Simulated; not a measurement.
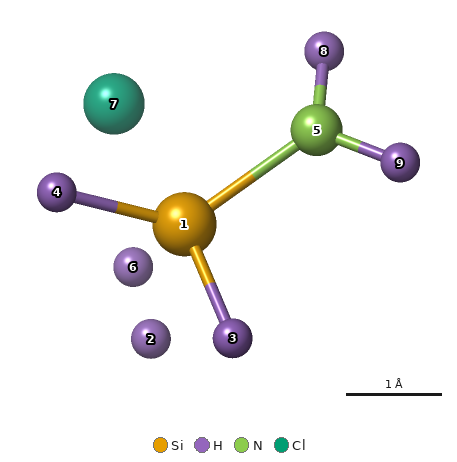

Figure 1. The structure as given in the input (ball-and-stick view, seen at a tilt; atoms are numbered from 1 in the order of the input). Bond lengths as drawn: H–N 1.02 Å, H–Si 1.49 to 1.52 Å and N–Si 1.71 Å.

# Molecular dynamics, with input and output: SiNH6Cl (part 1 of 3)

The run: molecular dynamics of SiNH6Cl. Method and program: UKS PBE-D4/def2-SVP.

It belongs to a series of runs on one base structure; here: dynamics from the highest image of the converged band. Figures and captions count atoms from 1; the log counts them from 0 in places.

Input
```yaml
crystal:
  periodic: [false, false, false]
  atoms:
    - { symbol: Si, position_ang: [-0.52962, 0.123342, -0.196539] }
    - { symbol: H, position_ang: [0.07772, -0.713683, -1.638292] }
    - { symbol: H, position_ang: [-1.642875, -0.902735, -0.277495] }
    - { symbol: H, position_ang: [-1.076655, 1.400463, -0.73774] }
    - { symbol: "N", position_ang: [0.039425, -0.158138, 1.389347] }
    - { symbol: H, position_ang: [0.793808, -0.159749, -1.493069] }
    - { symbol: Cl, position_ang: [1.752462, 1.099763, -0.720615] }
    - { symbol: H, position_ang: [0.918079, 0.238655, 1.725999] }
    - { symbol: H, position_ang: [-0.332442, -0.927919, 1.948403] }
magnetization:
  spin_polarized: true
basis:
  gaussian: { orbitals: def2-SVP }
hamiltonian:
  xc: pbe
  dispersion: d4
md:
  timestep: 0.5
  n_steps: 200
  ensemble: nve
  temperature: 100.0
  initial_velocities: maxwell_boltzmann
  seed: 6333
```

Run on 2 threads of Arm Neoverse V2, 24 GiB of memory available, shared host.

Launch command:
```bash
dft run input.yaml --threads 2 --pin off --max-ram 3072MiB --backend cpu --events-out ev --progress --plain --runs-dir out
```

What the program printed
```
Engine: dft, aarch64-unknown-linux-gnu
Functional definition: PBE
  parameter kappa = 0.804
  parameter beta = 0.06672455060314922
  exchange = pbe_x(kappa = kappa, mu = beta*pi^2/3)
  correlation = pbe_c(beta = beta)
911 factors; their error is unknown
mean field evaluation 1: about -21961.3175 eV, gradient 4.2e1 eV
mean field evaluation 2: about -21923.8985 eV, gradient 8.5e1 eV
mean field evaluation 4: about -21968.3896 eV, gradient 3.3e0 eV
mean field evaluation 8: about -21968.3885 eV, gradient 1.5e-1 eV
mean field evaluation 16: about -21968.3886 eV, gradient 4.0e-5 eV
mean field -21968.38864722 eV, -807.3233920768 hartree, gradient 4.0e-5 eV, S^2 0.000000; 0 other end points of the search recorded, 0 dependent functions left out
the calculation of the forces begins
reference -21968.38867942 eV, -807.3233932600 hartree; 22, 22 occupied and 58, 58 virtual orbitals, 911 factors
md step     0: t =     0.00 fs  T =   100.0 K  F+E_penalty+E_count = -21968.55966186 eV  E_kin = 0.090482 eV  conserved = -21968.46917987 eV  (28 SCF iters)
these checks for a lower state are left out or cut short: starts, cluster_reference, orbital_swaps, neighbouring_geometries, increment
911 factors; their error is unknown
mean field -21968.38818559 eV, -807.3233751122 hartree, gradient 2.1e-5 eV, S^2 0.000000; 0 other end points of the search recorded, 0 dependent functions left out
the calculation of the forces begins
reference -21968.38821780 eV, -807.3233762956 hartree; 22, 22 occupied and 58, 58 virtual orbitals, 911 factors
md step     1: t =     0.50 fs  T =    99.4 K  F+E_penalty+E_count = -21968.55911672 eV  E_kin = 0.089942 eV  conserved = -21968.46917496 eV  (30 SCF iters)
[... from here on the SCF iterations and repeated set-up lines of each step are left out, up to the last step ...]
md step     2: t =     1.00 fs  T =    97.7 K  F+E_penalty+E_count = -21968.55756138 eV  E_kin = 0.088400 eV  conserved = -21968.46916128 eV  (30 SCF iters)
md step     3: t =     1.50 fs  T =    95.1 K  F+E_penalty+E_count = -21968.55521204 eV  E_kin = 0.086070 eV  conserved = -21968.46914217 eV  (30 SCF iters)
md step     4: t =     2.00 fs  T =    92.0 K  F+E_penalty+E_count = -21968.55237051 eV  E_kin = 0.083249 eV  conserved = -21968.46912187 eV  (30 SCF iters)
md step     5: t =     2.50 fs  T =    88.7 K  F+E_penalty+E_count = -21968.54935643 eV  E_kin = 0.080252 eV  conserved = -21968.46910452 eV  (30 SCF iters)
md step     6: t =     3.00 fs  T =    85.5 K  F+E_penalty+E_count = -21968.54644463 eV  E_kin = 0.077352 eV  conserved = -21968.46909257 eV  (28 SCF iters)
md step     7: t =     3.50 fs  T =    82.6 K  F+E_penalty+E_count = -21968.54382645 eV  E_kin = 0.074740 eV  conserved = -21968.46908642 eV  (29 SCF iters)
md step     8: t =     4.00 fs  T =    80.1 K  F+E_penalty+E_count = -21968.54160265 eV  E_kin = 0.072518 eV  conserved = -21968.46908454 eV  (29 SCF iters)
md step     9: t =     4.50 fs  T =    78.2 K  F+E_penalty+E_count = -21968.53980586 eV  E_kin = 0.070722 eV  conserved = -21968.46908430 eV  (29 SCF iters)
md step    10: t =     5.00 fs  T =    76.7 K  F+E_penalty+E_count = -21968.53844084 eV  E_kin = 0.069357 eV  conserved = -21968.46908352 eV  (29 SCF iters)
md step    11: t =     5.50 fs  T =    75.6 K  F+E_penalty+E_count = -21968.53752314 eV  E_kin = 0.068443 eV  conserved = -21968.46908056 eV  (29 SCF iters)
md step    12: t =     6.00 fs  T =    75.2 K  F+E_penalty+E_count = -21968.53710293 eV  E_kin = 0.068027 eV  conserved = -21968.46907549 eV  (29 SCF iters)
md step    13: t =     6.50 fs  T =    75.4 K  F+E_penalty+E_count = -21968.53726396 eV  E_kin = 0.068194 eV  conserved = -21968.46906961 eV  (29 SCF iters)
md step    14: t =     7.00 fs  T =    76.3 K  F+E_penalty+E_count = -21968.53810366 eV  E_kin = 0.069039 eV  conserved = -21968.46906448 eV  (29 SCF iters)
md step    15: t =     7.50 fs  T =    78.1 K  F+E_penalty+E_count = -21968.53970962 eV  E_kin = 0.070649 eV  conserved = -21968.46906060 eV  (30 SCF iters)
md step    16: t =     8.00 fs  T =    80.8 K  F+E_penalty+E_count = -21968.54214950 eV  E_kin = 0.073092 eV  conserved = -21968.46905767 eV  (25 SCF iters)
md step    17: t =     8.50 fs  T =    84.5 K  F+E_penalty+E_count = -21968.54547952 eV  E_kin = 0.076426 eV  conserved = -21968.46905396 eV  (25 SCF iters)
md step    18: t =     9.00 fs  T =    89.2 K  F+E_penalty+E_count = -21968.54976855 eV  E_kin = 0.080721 eV  conserved = -21968.46904802 eV  (25 SCF iters)
md step    19: t =     9.50 fs  T =    95.1 K  F+E_penalty+E_count = -21968.55511949 eV  E_kin = 0.086080 eV  conserved = -21968.46903957 eV  (30 SCF iters)
md step    20: t =    10.00 fs  T =   102.4 K  F+E_penalty+E_count = -21968.56167412 eV  E_kin = 0.092644 eV  conserved = -21968.46903040 eV  (24 SCF iters)
md step    21: t =    10.50 fs  T =   111.1 K  F+E_penalty+E_count = -21968.56959189 eV  E_kin = 0.100570 eV  conserved = -21968.46902166 eV  (25 SCF iters)
md step    22: t =    11.00 fs  T =   121.6 K  F+E_penalty+E_count = -21968.57901706 eV  E_kin = 0.110001 eV  conserved = -21968.46901647 eV  (24 SCF iters)
md step    23: t =    11.50 fs  T =   133.8 K  F+E_penalty+E_count = -21968.59003696 eV  E_kin = 0.121020 eV  conserved = -21968.46901671 eV  (25 SCF iters)
md step    24: t =    12.00 fs  T =   147.7 K  F+E_penalty+E_count = -21968.60265416 eV  E_kin = 0.133632 eV  conserved = -21968.46902262 eV  (30 SCF iters)
md step    25: t =    12.50 fs  T =   163.3 K  F+E_penalty+E_count = -21968.61678076 eV  E_kin = 0.147747 eV  conserved = -21968.46903340 eV  (29 SCF iters)
md step    26: t =    13.00 fs  T =   180.4 K  F+E_penalty+E_count = -21968.63225449 eV  E_kin = 0.163208 eV  conserved = -21968.46904667 eV  (30 SCF iters)
md step    27: t =    13.50 fs  T =   198.7 K  F+E_penalty+E_count = -21968.64887402 eV  E_kin = 0.179815 eV  conserved = -21968.46905926 eV  (30 SCF iters)
md step    28: t =    14.00 fs  T =   218.1 K  F+E_penalty+E_count = -21968.66644281 eV  E_kin = 0.197373 eV  conserved = -21968.46906994 eV  (30 SCF iters)
md step    29: t =    14.50 fs  T =   238.4 K  F+E_penalty+E_count = -21968.68480198 eV  E_kin = 0.215725 eV  conserved = -21968.46907734 eV  (30 SCF iters)
md step    30: t =    15.00 fs  T =   259.5 K  F+E_penalty+E_count = -21968.70384893 eV  E_kin = 0.234767 eV  conserved = -21968.46908167 eV  (30 SCF iters)
md step    31: t =    15.50 fs  T =   281.2 K  F+E_penalty+E_count = -21968.72353168 eV  E_kin = 0.254447 eV  conserved = -21968.46908461 eV  (29 SCF iters)
md step    32: t =    16.00 fs  T =   303.6 K  F+E_penalty+E_count = -21968.74382490 eV  E_kin = 0.274737 eV  conserved = -21968.46908792 eV  (29 SCF iters)
md step    33: t =    16.50 fs  T =   326.7 K  F+E_penalty+E_count = -21968.76470338 eV  E_kin = 0.295611 eV  conserved = -21968.46909247 eV  (29 SCF iters)
md step    34: t =    17.00 fs  T =   350.4 K  F+E_penalty+E_count = -21968.78612854 eV  E_kin = 0.317031 eV  conserved = -21968.46909726 eV  (29 SCF iters, 3 dispersion substeps)
md step    35: t =    17.50 fs  T =   374.6 K  F+E_penalty+E_count = -21968.80805543 eV  E_kin = 0.338954 eV  conserved = -21968.46910097 eV  (29 SCF iters, 3 dispersion substeps)
md step    36: t =    18.00 fs  T =   399.4 K  F+E_penalty+E_count = -21968.83045153 eV  E_kin = 0.361349 eV  conserved = -21968.46910265 eV  (29 SCF iters, 3 dispersion substeps)
md step    37: t =    18.50 fs  T =   424.6 K  F+E_penalty+E_count = -21968.85330842 eV  E_kin = 0.384205 eV  conserved = -21968.46910297 eV  (29 SCF iters, 3 dispersion substeps)
md step    38: t =    19.00 fs  T =   450.4 K  F+E_penalty+E_count = -21968.87663128 eV  E_kin = 0.407527 eV  conserved = -21968.46910388 eV  (29 SCF iters, 3 dispersion substeps)
md step    39: t =    19.50 fs  T =   476.7 K  F+E_penalty+E_count = -21968.90040994 eV  E_kin = 0.431302 eV  conserved = -21968.46910747 eV  (30 SCF iters, 3 dispersion substeps)
md step    40: t =    20.00 fs  T =   503.4 K  F+E_penalty+E_count = -21968.92459072 eV  E_kin = 0.455477 eV  conserved = -21968.46911409 eV  (30 SCF iters, 3 dispersion substeps)
md step    41: t =    20.50 fs  T =   530.4 K  F+E_penalty+E_count = -21968.94907363 eV  E_kin = 0.479952 eV  conserved = -21968.46912195 eV  (30 SCF iters, 3 dispersion substeps)
md step    42: t =    21.00 fs  T =   557.7 K  F+E_penalty+E_count = -21968.97374108 eV  E_kin = 0.504613 eV  conserved = -21968.46912789 eV  (30 SCF iters, 3 dispersion substeps)
md step    43: t =    21.50 fs  T =   585.1 K  F+E_penalty+E_count = -21968.99850536 eV  E_kin = 0.529376 eV  conserved = -21968.46912943 eV  (30 SCF iters, 3 dispersion substeps)
md step    44: t =    22.00 fs  T =   612.5 K  F+E_penalty+E_count = -21969.02334844 eV  E_kin = 0.554223 eV  conserved = -21968.46912569 eV  (30 SCF iters, 3 dispersion substeps)
md step    45: t =    22.50 fs  T =   640.1 K  F+E_penalty+E_count = -21969.04833668 eV  E_kin = 0.579219 eV  conserved = -21968.46911736 eV  (30 SCF iters, 3 dispersion substeps)
md step    46: t =    23.00 fs  T =   668.1 K  F+E_penalty+E_count = -21969.07360870 eV  E_kin = 0.604502 eV  conserved = -21968.46910643 eV  (30 SCF iters, 3 dispersion substeps)
md step    47: t =    23.50 fs  T =   696.6 K  F+E_penalty+E_count = -21969.09934752 eV  E_kin = 0.630252 eV  conserved = -21968.46909513 eV  (30 SCF iters, 3 dispersion substeps)
md step    48: t =    24.00 fs  T =   725.7 K  F+E_penalty+E_count = -21969.12575197 eV  E_kin = 0.656669 eV  conserved = -21968.46908312 eV  (30 SCF iters, 3 dispersion substeps)
md step    49: t =    24.50 fs  T =   755.9 K  F+E_penalty+E_count = -21969.15302687 eV  E_kin = 0.683956 eV  conserved = -21968.46907060 eV  (29 SCF iters, 3 dispersion substeps)
md step    50: t =    25.00 fs  T =   787.3 K  F+E_penalty+E_count = -21969.18138324 eV  E_kin = 0.712326 eV  conserved = -21968.46905712 eV  (28 SCF iters, 3 dispersion substeps)
md step    51: t =    25.50 fs  T =   820.1 K  F+E_penalty+E_count = -21969.21104655 eV  E_kin = 0.742004 eV  conserved = -21968.46904281 eV  (29 SCF iters, 3 dispersion substeps)
md step    52: t =    26.00 fs  T =   854.6 K  F+E_penalty+E_count = -21969.24225324 eV  E_kin = 0.773224 eV  conserved = -21968.46902959 eV  (29 SCF iters, 3 dispersion substeps)
md step    53: t =    26.50 fs  T =   891.0 K  F+E_penalty+E_count = -21969.27521969 eV  E_kin = 0.806198 eV  conserved = -21968.46902126 eV  (29 SCF iters, 3 dispersion substeps)
md step    54: t =    27.00 fs  T =   929.5 K  F+E_penalty+E_count = -21969.31008414 eV  E_kin = 0.841062 eV  conserved = -21968.46902195 eV  (29 SCF iters, 3 dispersion substeps)
md step    55: t =    27.50 fs  T =   970.2 K  F+E_penalty+E_count = -21969.34684541 eV  E_kin = 0.877812 eV  conserved = -21968.46903344 eV  (29 SCF iters, 3 dispersion substeps)
md step    56: t =    28.00 fs  T =  1012.7 K  F+E_penalty+E_count = -21969.38533693 eV  E_kin = 0.916283 eV  conserved = -21968.46905367 eV  (29 SCF iters, 3 dispersion substeps)
md step    57: t =    28.50 fs  T =  1056.8 K  F+E_penalty+E_count = -21969.42526089 eV  E_kin = 0.956184 eV  conserved = -21968.46907714 eV  (29 SCF iters, 3 dispersion substeps)
md step    58: t =    29.00 fs  T =  1102.1 K  F+E_penalty+E_count = -21969.46627225 eV  E_kin = 0.997174 eV  conserved = -21968.46909826 eV  (29 SCF iters, 3 dispersion substeps)
md step    59: t =    29.50 fs  T =  1148.2 K  F+E_penalty+E_count = -21969.50806675 eV  E_kin = 1.038953 eV  conserved = -21968.46911401 eV  (29 SCF iters, 3 dispersion substeps)
md step    60: t =    30.00 fs  T =  1195.0 K  F+E_penalty+E_count = -21969.55042450 eV  E_kin = 1.081299 eV  conserved = -21968.46912527 eV  (29 SCF iters, 3 dispersion substeps)
md step    61: t =    30.50 fs  T =  1242.3 K  F+E_penalty+E_count = -21969.59319077 eV  E_kin = 1.124053 eV  conserved = -21968.46913744 eV  (29 SCF iters, 3 dispersion substeps)
md step    62: t =    31.00 fs  T =  1289.8 K  F+E_penalty+E_count = -21969.63620469 eV  E_kin = 1.167050 eV  conserved = -21968.46915469 eV  (29 SCF iters, 3 dispersion substeps)
md step    63: t =    31.50 fs  T =  1337.3 K  F+E_penalty+E_count = -21969.67922789 eV  E_kin = 1.210048 eV  conserved = -21968.46917946 eV  (29 SCF iters, 3 dispersion substeps)
md step    64: t =    32.00 fs  T =  1384.5 K  F+E_penalty+E_count = -21969.72190643 eV  E_kin = 1.252696 eV  conserved = -21968.46921058 eV  (29 SCF iters, 3 dispersion substeps)
md step    65: t =    32.50 fs  T =  1430.7 K  F+E_penalty+E_count = -21969.76379146 eV  E_kin = 1.294549 eV  conserved = -21968.46924280 eV  (29 SCF iters, 3 dispersion substeps)
md step    66: t =    33.00 fs  T =  1475.6 K  F+E_penalty+E_count = -21969.80441449 eV  E_kin = 1.335144 eV  conserved = -21968.46927080 eV  (29 SCF iters, 3 dispersion substeps)
md step    67: t =    33.50 fs  T =  1518.6 K  F+E_penalty+E_count = -21969.84337289 eV  E_kin = 1.374081 eV  conserved = -21968.46929162 eV  (29 SCF iters, 3 dispersion substeps)
md step    68: t =    34.00 fs  T =  1559.5 K  F+E_penalty+E_count = -21969.88037578 eV  E_kin = 1.411069 eV  conserved = -21968.46930726 eV  (29 SCF iters, 3 dispersion substeps)
md step    69: t =    34.50 fs  T =  1598.0 K  F+E_penalty+E_count = -21969.91521631 eV  E_kin = 1.445893 eV  conserved = -21968.46932366 eV  (30 SCF iters, 3 dispersion substeps)
md step    70: t =    35.00 fs  T =  1633.8 K  F+E_penalty+E_count = -21969.94768539 eV  E_kin = 1.478339 eV  conserved = -21968.46934652 eV  (30 SCF iters, 3 dispersion substeps)
md step    71: t =    35.50 fs  T =  1666.7 K  F+E_penalty+E_count = -21969.97748291 eV  E_kin = 1.508105 eV  conserved = -21968.46937795 eV  (30 SCF iters, 3 dispersion substeps)
md step    72: t =    36.00 fs  T =  1696.2 K  F+E_penalty+E_count = -21970.00418354 eV  E_kin = 1.534768 eV  conserved = -21968.46941511 eV  (30 SCF iters, 3 dispersion substeps)
md step    73: t =    36.50 fs  T =  1721.7 K  F+E_penalty+E_count = -21970.02728376 eV  E_kin = 1.557833 eV  conserved = -21968.46945062 eV  (30 SCF iters, 3 dispersion substeps)
md step    74: t =    37.00 fs  T =  1742.7 K  F+E_penalty+E_count = -21970.04631297 eV  E_kin = 1.576836 eV  conserved = -21968.46947708 eV  (30 SCF iters, 3 dispersion substeps)
md step    75: t =    37.50 fs  T =  1758.9 K  F+E_penalty+E_count = -21970.06094767 eV  E_kin = 1.591457 eV  conserved = -21968.46949050 eV  (30 SCF iters, 3 dispersion substeps)
md step    76: t =    38.00 fs  T =  1770.0 K  F+E_penalty+E_count = -21970.07106766 eV  E_kin = 1.601574 eV  conserved = -21968.46949337 eV  (30 SCF iters, 3 dispersion substeps)
md step    77: t =    38.50 fs  T =  1776.3 K  F+E_penalty+E_count = -21970.07672132 eV  E_kin = 1.607231 eV  conserved = -21968.46949073 eV  (30 SCF iters, 3 dispersion substeps)
md step    78: t =    39.00 fs  T =  1777.8 K  F+E_penalty+E_count = -21970.07803606 eV  E_kin = 1.608547 eV  conserved = -21968.46948891 eV  (30 SCF iters, 3 dispersion substeps)
md step    79: t =    39.50 fs  T =  1774.5 K  F+E_penalty+E_count = -21970.07512455 eV  E_kin = 1.605634 eV  conserved = -21968.46949042 eV  (30 SCF iters, 3 dispersion substeps)
md step    80: t =    40.00 fs  T =  1766.7 K  F+E_penalty+E_count = -21970.06804070 eV  E_kin = 1.598546 eV  conserved = -21968.46949433 eV  (29 SCF iters, 3 dispersion substeps)
md step    81: t =    40.50 fs  T =  1754.3 K  F+E_penalty+E_count = -21970.05679186 eV  E_kin = 1.587295 eV  conserved = -21968.46949691 eV  (30 SCF iters, 3 dispersion substeps)
md step    82: t =    41.00 fs  T =  1737.3 K  F+E_penalty+E_count = -21970.04139521 eV  E_kin = 1.571901 eV  conserved = -21968.46949402 eV  (28 SCF iters, 3 dispersion substeps)
md step    83: t =    41.50 fs  T =  1715.8 K  F+E_penalty+E_count = -21970.02194538 eV  E_kin = 1.552462 eV  conserved = -21968.46948315 eV  (29 SCF iters, 3 dispersion substeps)
md step    84: t =    42.00 fs  T =  1690.0 K  F+E_penalty+E_count = -21969.99865332 eV  E_kin = 1.529188 eV  conserved = -21968.46946491 eV  (30 SCF iters, 3 dispersion substeps)
md step    85: t =    42.50 fs  T =  1660.4 K  F+E_penalty+E_count = -21969.97183203 eV  E_kin = 1.502387 eV  conserved = -21968.46944458 eV  (30 SCF iters, 3 dispersion substeps)
md step    86: t =    43.00 fs  T =  1627.3 K  F+E_penalty+E_count = -21969.94183164 eV  E_kin = 1.472406 eV  conserved = -21968.46942588 eV  (30 SCF iters, 3 dispersion substeps)
md step    87: t =    43.50 fs  T =  1591.0 K  F+E_penalty+E_count = -21969.90897967 eV  E_kin = 1.439570 eV  conserved = -21968.46940963 eV  (30 SCF iters, 3 dispersion substeps)
md step    88: t =    44.00 fs  T =  1551.9 K  F+E_penalty+E_count = -21969.87356888 eV  E_kin = 1.404176 eV  conserved = -21968.46939259 eV  (30 SCF iters, 3 dispersion substeps)
md step    89: t =    44.50 fs  T =  1510.3 K  F+E_penalty+E_count = -21969.83590864 eV  E_kin = 1.366540 eV  conserved = -21968.46936913 eV  (30 SCF iters, 3 dispersion substeps)
md step    90: t =    45.00 fs  T =  1466.7 K  F+E_penalty+E_count = -21969.79640942 eV  E_kin = 1.327074 eV  conserved = -21968.46933519 eV  (30 SCF iters, 3 dispersion substeps)
md step    91: t =    45.50 fs  T =  1421.7 K  F+E_penalty+E_count = -21969.75564618 eV  E_kin = 1.286357 eV  conserved = -21968.46928966 eV  (30 SCF iters, 3 dispersion substeps)
md step    92: t =    46.00 fs  T =  1376.1 K  F+E_penalty+E_count = -21969.71436987 eV  E_kin = 1.245134 eV  conserved = -21968.46923637 eV  (29 SCF iters, 3 dispersion substeps)
md step    93: t =    46.50 fs  T =  1331.0 K  F+E_penalty+E_count = -21969.67345823 eV  E_kin = 1.204278 eV  conserved = -21968.46917984 eV  (29 SCF iters, 3 dispersion substeps)
md step    94: t =    47.00 fs  T =  1287.2 K  F+E_penalty+E_count = -21969.63384024 eV  E_kin = 1.164716 eV  conserved = -21968.46912429 eV  (29 SCF iters, 3 dispersion substeps)
md step    95: t =    47.50 fs  T =  1245.9 K  F+E_penalty+E_count = -21969.59642601 eV  E_kin = 1.127354 eV  conserved = -21968.46907197 eV  (30 SCF iters, 3 dispersion substeps)
md step    96: t =    48.00 fs  T =  1208.0 K  F+E_penalty+E_count = -21969.56207011 eV  E_kin = 1.093047 eV  conserved = -21968.46902291 eV  (30 SCF iters, 3 dispersion substeps)
md step    97: t =    48.50 fs  T =  1174.4 K  F+E_penalty+E_count = -21969.53157263 eV  E_kin = 1.062597 eV  conserved = -21968.46897529 eV  (30 SCF iters, 3 dispersion substeps)
md step    98: t =    49.00 fs  T =  1145.8 K  F+E_penalty+E_count = -21969.50569999 eV  E_kin = 1.036771 eV  conserved = -21968.46892903 eV  (30 SCF iters, 3 dispersion substeps)
md step    99: t =    49.50 fs  T =  1123.2 K  F+E_penalty+E_count = -21969.48518502 eV  E_kin = 1.016298 eV  conserved = -21968.46888707 eV  (30 SCF iters, 3 dispersion substeps)
md step   100: t =    50.00 fs  T =  1107.2 K  F+E_penalty+E_count = -21969.47067999 eV  E_kin = 1.001824 eV  conserved = -21968.46885575 eV  (30 SCF iters, 3 dispersion substeps)
md step   101: t =    50.50 fs  T =  1098.4 K  F+E_penalty+E_count = -21969.46266313 eV  E_kin = 0.993822 eV  conserved = -21968.46884154 eV  (29 SCF iters, 3 dispersion substeps)
md step   102: t =    51.00 fs  T =  1096.9 K  F+E_penalty+E_count = -21969.46134305 eV  E_kin = 0.992496 eV  conserved = -21968.46884721 eV  (29 SCF iters, 3 dispersion substeps)
md step   103: t =    51.50 fs  T =  1102.7 K  F+E_penalty+E_count = -21969.46661892 eV  E_kin = 0.997749 eV  conserved = -21968.46886986 eV  (29 SCF iters, 3 dispersion substeps)
md step   104: t =    52.00 fs  T =  1115.4 K  F+E_penalty+E_count = -21969.47812828 eV  E_kin = 1.009226 eV  conserved = -21968.46890184 eV  (30 SCF iters, 3 dispersion substeps)
```

Timing: the PBE-D4/def2-SVP dynamics run behind this (9 atoms in its input) took 5.2 min of wall time on 2 threads of Arm Neoverse V2. The machine was shared with other jobs. The program was a development build.
